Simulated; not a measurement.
Input

```
crystal:
  lattice:
    - [5.0284434994, 0.0, -0.0052964222]
    - [0.0, 5.0285703275, 0.0]
    - [-5.0080156517, 0.0, 5.1122556396]
  atoms:
    - { symbol: Hf, position: [0.0219237976, 0.5138317507, 0.2570953329] }
    - { symbol: Hf, position: [0.4914170183, 0.0159418462, 0.7563345697] }
    - { symbol: Hf, position: [0.4914170183, 0.9840581538, 0.2563345697] }
    - { symbol: Hf, position: [0.0219237976, 0.4861682493, 0.7570953329] }
    - { symbol: O, position: [0.4639968451, 0.7503094692, 0.9638066221] }
    - { symbol: O, position: [0.9641053499, 0.7507110064, 0.4638110362] }
    - { symbol: O, position: [0.4639968451, 0.2496905308, 0.4638066221] }
    - { symbol: O, position: [0.5588910222, 0.7498578668, 0.5588526299] }
    - { symbol: O, position: [0.9641053499, 0.2492889936, 0.9638110362] }
    - { symbol: O, position: [0.5588910222, 0.2501421332, 0.0588526299] }
basis:
  ecutwfc: 420
kpoints:
  mp_grid: { grid: [10, 8, 8] }
  band_path:
    path:
      - [0.0, 0.0, 0.0]
      - [0.0, 0.5, 0.0]
      - [0.0, 0.5, 0.5]
      - [0.0, 0.0, 0.5]
      - [0.0, 0.0, 0.0]
      - [-0.5, 0.0, 0.5]
      - [-0.5, 0.5, 0.5]
      - [0.0, 0.5, 0.0]
      - [-0.5, 0.5, 0.0]
      - [-0.5, 0.0, 0.0]
      - [0.0, 0.0, 0.0]
    npoints: 14
hamiltonian:
  xc: pbe
scf:
  occupations: { method: gaussian, width: 0.01 }
  n_extra_bands: 25
output:
  forces: true
  stress: true
  eigenvalues: true
  populations: true
  dos: { projected: true, de: 0.02, nscf_kmesh: { grid: [12, 10, 10] } }
  bader: true
  write_density: true
  write_potential: true
  elf: true
  volumetric_format: npy
```

Run with:

```sh
dft run input.yaml --threads 1 --pin off --max-ram 2560MiB --backend cpu --events-out ev --progress --plain --runs-dir out
```

Below, planes, directions and counts refer to the conventional cell (a = 5.03 Å, b = 5.03 Å, c = 7.16 Å, α = 90.00°, β = 134.47°, γ = 90.00°).

Space group Pc; a generated structure, not necessarily the stable one.

Method: DFT PBE, scalar-relativistic, plane waves, PAW.

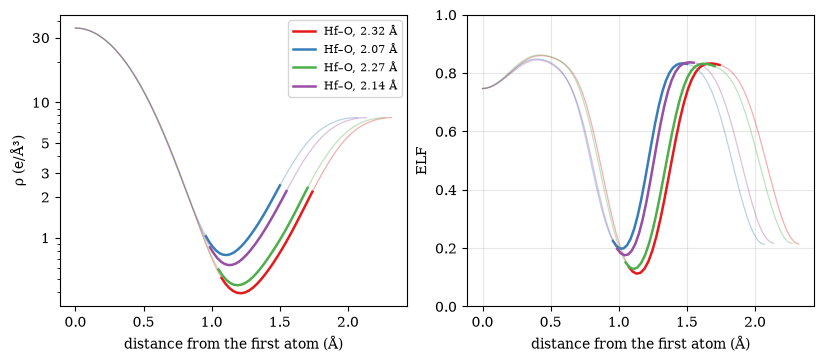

Hf₂O₃. Valence pseudo-density and electron localisation function along straight lines between neighbouring atoms. Thin, pale parts lie inside the atomic spheres.

In a PAW calculation such maps are meaningful between the atoms, not at the nuclei.

Q: Compare the contacts.

A: Hf–O (2.32 Å): ρ at the midpoint is about 0.4 e/Å³; the ELF peaks at about 0.85 in the valence shell of O, 0.6 Å from its nucleus, and drops to about 0.10 between the two atoms; no shared electron pair shows on this line.
Hf–O (2.07 Å): ρ is about 0.8 e/Å³ halfway; the ELF peaks at about 0.85 in the valence shell of O, 0.6 Å from its nucleus, and drops to about 0.20 between the two atoms (no localised pair shows between them).
Hf–O (2.27 Å): ρ at the midpoint is about 0.46 e/Å³; the ELF peaks at about 0.85 in the valence shell of O, 0.7 Å from its nucleus, and drops to about 0.15 between the two atoms: no shared electron pair shows on this line.
Hf–O (2.14 Å): ρ is about 0.67 e/Å³ halfway; the ELF peaks at about 0.85 in the valence shell of O, 0.6 Å from its nucleus, and drops to about 0.20 between the two atoms; no shared electron pair shows on this line.

Cost: the PBE single point behind this (10 atoms in its input) took 9.6 min of wall time on one thread of Intel Xeon 6975P-C (Granite Rapids), with a peak memory of 2 GiB. The host was shared, so the time is rough. The program was a development build.
